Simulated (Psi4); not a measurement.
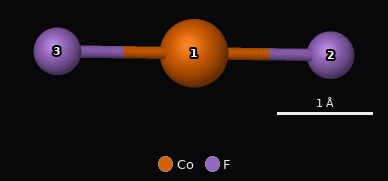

Fig. 1: The structure (ball-and-stick view, seen at a tilt; atoms are numbered from 1 in the order of the input). Sticks mark near contacts. Bond lengths as drawn: Co–F 1.62 Å.

Property calculation of CoF$_{2}$

CoF$_{2}$, multiplicity 4, computed with wB97M-V/def2-TZVPPD, UKS (Psi4 1.11).

The geometry comes from this level: GFN2-xTB.

**The input (input.in)**
```
memory 1.6 GB

molecule mol {
  0 4
  Co     0.00003779     0.00001890     0.00013228
  F     -0.02993326    -0.03700084     3.05426985
  F      0.02991436     0.03698194    -3.05440213
  units bohr
  symmetry c1
}

set reference uks
set puream true
set scf_type pk
set dft_radial_points 99
set dft_spherical_points 590
set maxiter 150

result, w = energy("wb97m-v/def2-TZVPPD", return_wfn=True)
oeprop(w, "DIPOLE", "QUADRUPOLE", "MULLIKEN_CHARGES", "LOWDIN_CHARGES")
print_variables()
```

Machine: 1 thread of Intel Xeon (Sapphire Rapids), 16 GiB of memory available, shared host.

Command:
```bash
psi4 -i input.in -o input.out -n 1
```

**Log**
```
Psi4 1.11 release

   => Loading Basis Set <=

    Name: DEF2-TZVPPD
    Role: ORBITAL
    Keyword: BASIS

         ---------------------------------------------------------
                                   SCF
                              UKS Reference
                        1 Threads,   1525 MiB Core
         ---------------------------------------------------------

  ==> Geometry <==

    Molecular point group: c1
    Full point group: C1v

    Geometry (in Bohr), charge = 0, multiplicity = 4:

       Center              X                  Y                   Z               Mass
    ------------   -----------------  -----------------  -----------------  -----------------
         CO           0.000007399835     0.000021500107     0.000077455295    58.933194290000
         F            0.000007399835     0.000021500107     3.054586420984    18.998403162730
         F           -0.000030354179    -0.000088193605    -3.054826687911    18.998403162730

  Running in c1 symmetry.

  Rotational constants: A = 774601927.50868  B =      0.16979  C =      0.16979 [cm^-1]
  Rotational constants: A = 23221981581936.47266  B =   5090.12964  C =   5090.12964 [MHz]
  Nuclear repulsion =  172.356981748166675

  Charge       = 0
  Multiplicity = 4
  Electrons    = 45
  Nalpha       = 24
  Nbeta        = 21

  ==> Algorithm <==

  SCF Algorithm Type is PK.
  DIIS enabled.
  MOM disabled.
  Fractional occupation disabled.
  Guess Type is SAD.
  Energy threshold   = 1.00e-06
  Density threshold  = 1.00e-06
  Integral threshold = 1.00e-12

  ==> Primary Basis <==

  Basis Set: DEF2-TZVPPD
    Blend: DEF2-TZVPPD
    Number of shells: 47
    Number of basis functions: 147
    Number of Cartesian functions: 175
    Spherical Harmonics?: true
    Max angular momentum: 4

  ==> DFT Potential <==

   => LibXC <=

    Version 7.1.2

   => Composite Functional: WB97M-V <=

    wB97M-V Hyb-GGA Exchange-Correlation Functional

    Deriv               =              1
    GGA                 =           TRUE
    Meta                =           TRUE

    Exchange Hybrid     =           TRUE
    MP2 Hybrid          =          FALSE

   => Exchange-Correlation Functionals <=

    1.0000   wB97M-V exchange-correlation functional

   => Exact (HF) Exchange <=

    0.8500            HF,LR [omega = 0.3000]
    0.1500               HF

   => LibXC Density Thresholds  <==

    XC_HYB_MGGA_XC_WB97M_V:  1.00E-13

   => VV10 Non-Local Parameters <=

    VV10 B              =     6.0000E+00
    VV10 C              =     1.0000E-02

   => Molecular Quadrature <=

    Radial Scheme          =       TREUTLER
    Pruning Scheme         =           NONE
    Nuclear Scheme         =       TREUTLER

    Blocking Scheme        =         OCTREE
    BS radius alpha        =              1
    Pruning alpha          =              1
    Radial Points          =             99
    Spherical Points       =            590
    Total Points           =         169682
    Total Blocks           =           1318
    Max Points             =            256
    Max Functions          =            144
    Weights Tolerance      =       1.00E-15

  ==> Integral Setup <==

  Using integral reordering PK algorithm.
  Sizing the integral batches needed.
  Building batch lookup table.
   Calculation information:
      Number of atoms:                   3
      Number of AO shells:              47
      Number of primitives:             86
      Number of atomic orbitals:       175
      Number of basis functions:       147

      Integral cutoff                 1.00e-12
      Number of threads:                 1

	Batch   1 pq = [       0,   10878] index = [             0,59170881] size =     59170881
  Task number: 2
  Buffer size: 30375000
  Buffer per thread: 2
  We computed 607329 shell quartets total.
  Whereas there are 636756 unique shell quartets.

  Computing range-separated integrals for PK
  wK Task number: 1
  wK Buffer size: 60750000
  wK Buffer per thread: 1
  We computed 571543 wK shell quartets total.
  Whereas there are 636756 wK unique shell quartets.

  ==> DiskJK: Disk-Based J/K Matrices <==

    J tasked:                  Yes
    K tasked:                  Yes
    wK tasked:                 Yes
    Omega:               3.000E-01
    Memory [MiB]:             1029
    Schwarz Cutoff:          1E-12

  Cached 7.7% of DFT collocation blocks in 0.103 [GiB].

  Minimum eigenvalue in the overlap matrix is 7.2222348085E-04.
  Reciprocal condition number of the overlap matrix is 1.3421048701E-04.
    Using symmetric orthogonalization.

  ==> Pre-Iterations <==

  SCF Guess: Superposition of Atomic Densities via on-the-fly atomic UHF (no occupation information).

   -------------------------
    Irrep   Nso     Nmo
   -------------------------
     A        147     147
   -------------------------
    Total     147     147
   -------------------------

  ==> Iterations <==

                        Total Energy        Delta E     RMS |[F,P]|

   @UKS iter SAD: -1580.48381087710641   -1.58048e+03   0.00000e+00
   @UKS iter   1: -1576.30907759950810    4.17473e+00   3.45387e-02 DIIS/ADIIS
   @UKS iter   2: -1550.76472599016938    2.55444e+01   6.24857e-02 DIIS/ADIIS
   @UKS iter   3: -1581.69929574290222   -3.09346e+01   1.40148e-02 DIIS/ADIIS
   @UKS iter   4: -1582.26156837042436   -5.62273e-01   6.47207e-03 DIIS/ADIIS
   @UKS iter   5: -1582.44483880582652   -1.83270e-01   2.09800e-03 DIIS/ADIIS
   @UKS iter   6: -1582.46089502137238   -1.60562e-02   1.69138e-03 DIIS/ADIIS
   @UKS iter   7: -1582.47507659380062   -1.41816e-02   3.43130e-04 DIIS/ADIIS
   @UKS iter   8: -1582.47622479335519   -1.14820e-03   1.33360e-04 DIIS/ADIIS
   @UKS iter   9: -1582.47642102205441   -1.96229e-04   3.24259e-05 DIIS
   @UKS iter  10: -1582.47645043716261   -2.94151e-05   1.11505e-05 DIIS
   @UKS iter  11: -1582.47646065479671   -1.02176e-05   1.09946e-05 DIIS
   @UKS iter  12: -1582.47646935958005   -8.70478e-06   1.02974e-05 DIIS
   @UKS iter  13: -1582.47652056245261   -5.12029e-05   8.90450e-06 DIIS
   @UKS iter  14: -1582.47662262780887   -1.02065e-04   9.22437e-06 DIIS
   @UKS iter  15: -1582.47662044647382    2.18134e-06   7.39189e-06 DIIS
   @UKS iter  16: -1582.47666212429203   -4.16778e-05   2.12514e-05 DIIS
   @UKS iter  17: -1582.47666351478597   -1.39049e-06   6.37283e-06 DIIS
   @UKS iter  18: -1582.47666468361922   -1.16883e-06   2.99207e-06 DIIS
   @UKS iter  19: -1582.47666472581795   -4.21987e-08   1.36228e-06 DIIS
   @UKS iter  20: -1582.47666473851518   -1.26972e-08   5.03616e-08 DIIS
  Energy and wave function converged.

  ==> Post-Iterations <==

   Electrons on quadrature grid:
      Nalpha   =   23.9999995807 ; deviation = -4.193e-07
      Nbeta    =   20.9999996427 ; deviation = -3.573e-07
      Ntotal   =   44.9999992234 ; deviation = -7.766e-07

   @Spin Contamination Metric:   9.136788237E-03
   @S^2 Expected:                3.750000000E+00
   @S^2 Observed:                3.759136788E+00
   @S   Expected:                1.500000000E+00
   @S   Observed:                1.500000000E+00

    Orbital Energies [Eh]
    ---------------------

    Alpha Occupied:

       1A   -278.118171     2A    -33.197682     3A    -28.776710
       4A    -28.720748     5A    -28.720744     6A    -24.882638
       7A    -24.882581     8A     -4.028879     9A     -2.766313
      10A     -2.648991    11A     -2.648982    12A     -1.306627
      13A     -1.286033    14A     -0.659807    15A     -0.617457
      16A     -0.617454    17A     -0.545269    18A     -0.540383
      19A     -0.540383    20A     -0.467807    21A     -0.467807
      22A     -0.451785    23A     -0.451783    24A     -0.443517

    Alpha Virtual:

      25A      0.018877    26A      0.035629    27A      0.035629
      28A      0.060588    29A      0.128400    30A      0.136009
      31A      0.136009    32A      0.173200    33A      0.177424
      34A      0.177425    35A      0.186796    36A      0.212557
      37A      0.212557    38A      0.241933    39A      0.241933
      40A      0.290935    41A      0.390100    42A      0.398682
      43A      0.398682    44A      0.459569    45A      0.499978
      46A      0.536681    47A      0.536684    48A      0.617835
      49A      0.617838    50A      0.640496    51A      0.665452
      52A      0.665456    53A      0.677190    54A      0.677190
      55A      0.754268    56A      0.787025    57A      0.787026
      58A      0.923186    59A      0.951727    60A      0.951728
      61A      0.995621    62A      0.995622    63A      1.024167
      64A      1.024167    65A      1.107478    66A      1.125561
      67A      1.271420    68A      1.410055    69A      1.410057
      70A      1.522585    71A      1.708371    72A      2.152188
      73A      2.152189    74A      2.189365    75A      2.311000
      76A      2.311008    77A      2.377071    78A      2.377080
      79A      2.467773    80A      2.467774    81A      2.735194
      82A      2.735201    83A      2.743431    84A      2.743431
      85A      2.760743    86A      2.760745    87A      2.941578
      88A      3.107572    89A      3.107576    90A      3.123901
      91A      3.352297    92A      3.457435    93A      3.587507
      94A      3.587507    95A      3.599092    96A      3.599093
      97A      3.641735    98A      3.855348    99A      3.855349
     100A      4.035738   101A      4.035742   102A      4.127503
     103A      4.146711   104A      4.725736   105A      4.808617
     106A      6.986237   107A      6.986288   108A      6.990324
     109A      6.990375   110A      6.996383   111A      6.996383
     112A      6.996537   113A      6.996537   114A      7.075358
     115A      7.075359   116A      7.105549   117A      7.105550
     118A      7.259942   119A      7.341134   120A      8.565383
     121A      8.565414   122A      8.595147   123A      8.595178
     124A      8.620638   125A      8.620639   126A      8.685732
     127A      8.685733   128A      8.997814   129A      9.119059
     130A      9.998866   131A      9.998869   132A     10.024223
     133A     10.024223   134A     10.079404   135A     10.079405
     136A     10.093137   137A     10.093142   138A     10.479283
     139A     10.534953   140A     10.534954   141A     10.594002
     142A     10.594002   143A     10.760445   144A     10.760449
     145A     11.434493   146A     57.596824   147A     57.673012

    Beta Occupied:

       1A   -278.116203     2A    -33.129080     3A    -28.700724
       4A    -28.677816     5A    -28.677815     6A    -24.876871
       7A    -24.876817     8A     -3.895742     9A     -2.554568
      10A     -2.540766    11A     -2.540763    12A     -1.293244
      13A     -1.271264    14A     -0.609826    15A     -0.544405
      16A     -0.544404    17A     -0.528701    18A     -0.516667
      19A     -0.516666    20A     -0.393173    21A     -0.393168

    Beta Virtual:

      22A     -0.063081    23A      0.009530    24A      0.009536
      25A      0.035831    26A      0.035833    27A      0.048088
      28A      0.060541    29A      0.136502    30A      0.136502
      31A      0.142835    32A      0.172757    33A      0.181432
      34A      0.181434    35A      0.206935    36A      0.212777
      37A      0.212777    38A      0.240312    39A      0.240313
      40A      0.292260    41A      0.396323    42A      0.402856
      43A      0.402858    44A      0.459817    45A      0.506742
      46A      0.536375    47A      0.536378    48A      0.631523
      49A      0.631524    50A      0.648255    51A      0.665741
      52A      0.665745    53A      0.683683    54A      0.683683
      55A      0.758450    56A      0.790828    57A      0.790828
      58A      0.941411    59A      0.957025    60A      0.957026
      61A      1.018681    62A      1.018682    63A      1.043266
      64A      1.043267    65A      1.110155    66A      1.130172
      67A      1.275489    68A      1.436766    69A      1.436769
      70A      1.530064    71A      1.750366    72A      2.173532
      73A      2.173533    74A      2.222712    75A      2.319535
      76A      2.319544    77A      2.384434    78A      2.384443
      79A      2.472966    80A      2.472967    81A      2.784877
      82A      2.784877    83A      2.788321    84A      2.788324
      85A      2.832242    86A      2.832245    87A      2.947611
      88A      3.151644    89A      3.151645    90A      3.178251
      91A      3.419256    92A      3.505789    93A      3.606176
      94A      3.606177    95A      3.622757    96A      3.622758
      97A      3.678192    98A      3.916246    99A      3.916248
     100A      4.143578   101A      4.150094   102A      4.150099
     103A      4.161826   104A      4.788083   105A      4.840655
     106A      6.995415   107A      6.995467   108A      6.999104
     109A      6.999156   110A      7.009485   111A      7.009485
     112A      7.009636   113A      7.009636   114A      7.082089
     115A      7.082089   116A      7.115993   117A      7.115994
     118A      7.274143   119A      7.355189   120A      8.586115
     121A      8.586145   122A      8.615871   123A      8.615901
     124A      8.638116   125A      8.638116   126A      8.704575
     127A      8.704575   128A      9.025173   129A      9.143654
     130A     10.119895   131A     10.119899   132A     10.127547
     133A     10.127547   134A     10.135377   135A     10.135378
     136A     10.210039   137A     10.210043   138A     10.583130
     139A     10.671463   140A     10.671463   141A     10.694632
     142A     10.694634   143A     10.927613   144A     10.927618
     145A     11.586677   146A     57.602316   147A     57.678541

    Final Occupation by Irrep:
              A
    DOCC [    21 ]
    SOCC [     3 ]
    NA   [    24 ]
    NB   [    21 ]

  @UKS Final Energy: -1582.47666473851518

   => Energetics <=

    Nuclear Repulsion Energy =            172.3569817481666746
    One-Electron Energy =               -2537.8458735032850200
    Two-Electron Energy =                 845.3218663592579105
    DFT Exchange-Correlation Energy =     -62.4982868224191961
    Empirical Dispersion Energy =           0.0000000000000000
    VV10 Nonlocal Energy =                  0.1886474797646261
    Total Energy =                      -1582.4766647385151828

  UHF NO Occupations:
  HONO-2 :   22  A 1.0000000
  HONO-1 :   23  A 1.0000000
  HONO-0 :   24  A 1.0000000
  LUNO+0 :   25  A 0.0012213
  LUNO+1 :   26  A 0.0010178
  LUNO+2 :   27  A 0.0010177
  LUNO+3 :   28  A 0.0003535

Computation Completed

Properties will be evaluated at   0.000000,   0.000000,   0.000000 [a0]

Properties computed using the SCF density matrix

 Multipole Moments:

 ------------------------------------------------------------------------------------
     Multipole            Electronic (a.u.)      Nuclear  (a.u.)        Total (a.u.)
 ------------------------------------------------------------------------------------

 L = 1.  Multiply by 2.5417464519 to convert [e a0] to [Debye]
 Dipole X            :          0.0000224           -0.0000068            0.0000156
 Dipole Y            :          0.0000652           -0.0000197            0.0000454
 Dipole Z            :          0.0005797           -0.0000711            0.0005086
 Magnitude           :                                                    0.0005108

 ------------------------------------------------------------------------------------

	total time  =        116 seconds =       1.93 minutes

Properties will be evaluated at   0.000000,   0.000000,   0.000000 [a0]
OEProp: No title given, name of density matrix used for the following properties is 'SCF alpha density'

 Multipole Moments:

 ------------------------------------------------------------------------------------
     Multipole            Electronic (a.u.)      Nuclear  (a.u.)        Total (a.u.)
 ------------------------------------------------------------------------------------

 L = 1.  Multiply by 2.5417464519 to convert [e a0] to [Debye]
 Dipole X            :          0.0000224           -0.0000068            0.0000156
 Dipole Y            :          0.0000652           -0.0000197            0.0000454
 Dipole Z            :          0.0005797           -0.0000711            0.0005086
 Magnitude           :                                                    0.0005108

 L = 2.  Multiply by 1.3450342976 to convert [e a0^2] to [Debye ang]
 Quadrupole XX       :        -16.1621710            0.0000000          -16.1621710
 Quadrupole XY       :          0.0000749            0.0000000            0.0000749
 Quadrupole XZ       :         -0.0010863            0.0010380           -0.0000483
 Quadrupole YY       :        -16.1623090            0.0000001          -16.1623090
 Quadrupole YZ       :         -0.0031562            0.0030159           -0.0001404
 Quadrupole ZZ       :       -191.9428920          167.9621788          -23.9807132
 Traceless XX        :         58.5936197          -55.9873930            2.6062267
 Traceless YY        :         58.5934817          -55.9873929            2.6060888
 Traceless ZZ        :       -117.1871013          111.9747859           -5.2123155

 ------------------------------------------------------------------------------------
  Mulliken Charges: (a.u.)
   Center  Symbol    Alpha    Beta     Spin     Total
       1    CO    14.27709 11.60698  2.67011  1.11594
       2     F     4.86149  4.69647  0.16501 -0.55796
       3     F     4.86143  4.69655  0.16488 -0.55798

   Total alpha = 24.00000, Total beta = 21.00000, Total charge =  0.00000

  Lowdin Charges: (a.u.)
   Center  Symbol    Alpha    Beta     Spin     Total
       1    CO    14.42005 11.86304  2.55701  0.71691
       2     F     4.78997  4.56842  0.22155 -0.35839
       3     F     4.78998  4.56855  0.22143 -0.35852

  Total alpha = 24.00000, Total beta = 21.00000, Total charge =  0.00000

  Variable Map:
  ----------------------------------------------------------------------------
  "CURRENT ENERGY"              =>   -1582.476664738515
  "CURRENT REFERENCE ENERGY"    =>   -1582.476664738515
  "DD SOLVATION ENERGY"         =>       0.000000000000
  "DFT FUNCTIONAL TOTAL ENERGY" =>   -1582.476664738515
  "DFT TOTAL ENERGY"            =>   -1582.476664738515
  "DFT VV10 ENERGY"             =>       0.188647479765
  "DFT XC ENERGY"               =>     -62.498286822419
  "GRID ELECTRONS ALPHA"        =>      23.999999580700
  "GRID ELECTRONS BETA"         =>      20.999999642710
  "GRID ELECTRONS TOTAL"        =>      44.999999223410
  "NUCLEAR REPULSION ENERGY"    =>     172.356981748167
  "ONE-ELECTRON ENERGY"         =>   -2537.845873503285
  "PCM POLARIZATION ENERGY"     =>       0.000000000000
  "PE ENERGY"                   =>       0.000000000000
  "SCF ITERATION ENERGY"        =>   -1582.476664738515
  "SCF ITERATIONS"              =>      20.000000000000
  "SCF TOTAL ENERGY"            =>   -1582.476664738515
  "TWO-ELECTRON ENERGY"         =>     845.321866359258
  "XC GRID RADIAL POINTS"       =>      99.000000000000
  "XC GRID SPHERICAL POINTS"    =>     590.000000000000
  "XC GRID TOTAL POINTS"        =>  169682.000000000000

  Array Variable Map:
  ----------------------------------------------------------------------------
  "CURRENT DIPOLE"              =>       0.000015632542 ... 0.000508555088 1 by 3
  "DIPOLE"                      =>       0.000015632542 ... 0.000508555088 1 by 3
  "QUADRUPOLE"                  =>     -16.162171025564 ... -23.980713187889 1 by 6
  "SCF DIPOLE"                  =>       0.000015632542 ... 0.000508555088 1 by 3
  "SCF TOTAL ENERGIES"          =>   -1580.483810877106 ... -1582.476664738515 1 by 21

    Psi4 run time: 0:01:56.45
```

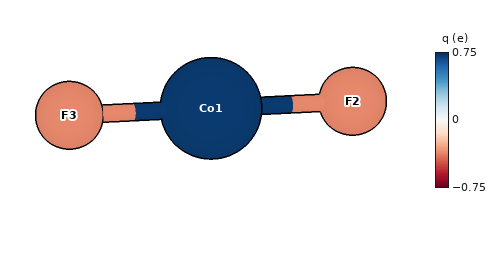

Fig. 2: Löwdin charges, as the colour of each atom (ball-and-stick view, seen at a tilt; atoms are numbered from 1 in the order of the input). By element: Co +0.72 and F −0.36 e.

**Key numbers**

| quantity | value |
| --- | --- |
| outcome | converged |
| total energy | −1582.476665 hartree |
| basis functions | 147 |
| ⟨S²⟩ | 3.759 |
| dipole moment | 0.00 D |
| wall time | 2 min |
| peak memory | 1.1 GiB |
